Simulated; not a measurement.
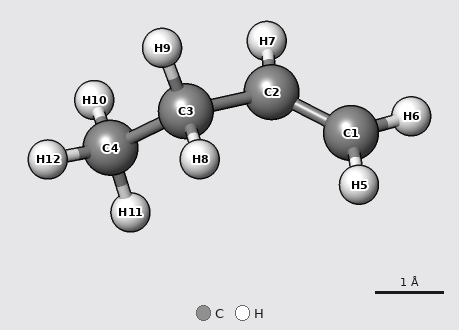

This is the input geometry for a relaxation of C$_{4}$H$_{8}$. The picture is a ball-and-stick view, seen from a free direction.

The start comes from PBE-D4/def2-SVP.

These are results of RKS PBE0-D4/def2-TZVP, not measurements.

Input file:
```yaml
crystal:
  periodic: [false, false, false]
  atoms:
    - {symbol: C, position_ang: [-0.100902, 1.919874, 0.578323]}
    - {symbol: C, position_ang: [0.326731, 0.903283, -0.189969]}
    - {symbol: C, position_ang: [-0.442550, -0.355945, -0.478911]}
    - {symbol: C, position_ang: [0.255863, -1.620466, 0.042726]}
    - {symbol: H, position_ang: [-1.096413, 1.899241, 1.054949]}
    - {symbol: H, position_ang: [0.519609, 2.811893, 0.758096]}
    - {symbol: H, position_ang: [1.334448, 0.965964, -0.644161]}
    - {symbol: H, position_ang: [-1.462694, -0.276027, -0.045565]}
    - {symbol: H, position_ang: [-0.579013, -0.451224, -1.580527]}
    - {symbol: H, position_ang: [1.268332, -1.735274, -0.397889]}
    - {symbol: H, position_ang: [0.376510, -1.583966, 1.144733]}
    - {symbol: H, position_ang: [-0.322921, -2.532651, -0.207904]}
basis:
  gaussian: {orbitals: def2-TZVP}
hamiltonian: {xc: pbe0, dispersion: d4}
relax: {f_tol: 0.005, max_steps: 150}
```

> What does the optimiser find from here?

The atom that moves furthest after the best rigid fit is H7 (0.054 Å). By element the largest moves are H 0.054 Å, C 0.023 Å. Some distances before and after: C1–C2 1.344 → 1.325 Å, C1–H5 1.104 → 1.086 Å, C1–H6 1.101 → 1.084 Å, C2–H7 1.107 → 1.090 Å. After 8 geometry steps the energy has fallen by 5.43 kJ/mol. Largest force component: 0.54 eV/Å at the start, 0.0016 eV/Å at the end. The forces were under the threshold at step 4 (counted from 0), but the run went on from there.

Final geometry:

```xyz
12

C    -0.1028    1.9050    0.5608
C     0.3277    0.8897   -0.1743
C    -0.4460   -0.3525   -0.4655
C     0.2582   -1.6082    0.0362
H    -1.0929    1.8992    1.0071
H     0.5130    2.7783    0.7423
H     1.3300    0.9351   -0.5997
H    -1.4423   -0.2748   -0.0196
H    -0.5930   -0.4369   -1.5493
H     1.2532   -1.7046   -0.4066
H     0.3802   -1.5790    1.1213
H    -0.3083   -2.5067   -0.2188
```

The end point in the same view:

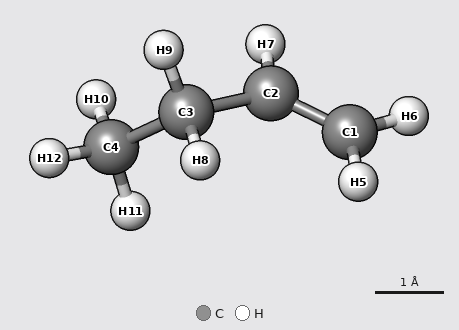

Timing: the PBE0-D4/def2-TZVP relaxation behind this (12 atoms in its input) took 19 s of wall time on 2 threads (processor not recorded). The program was a development build.
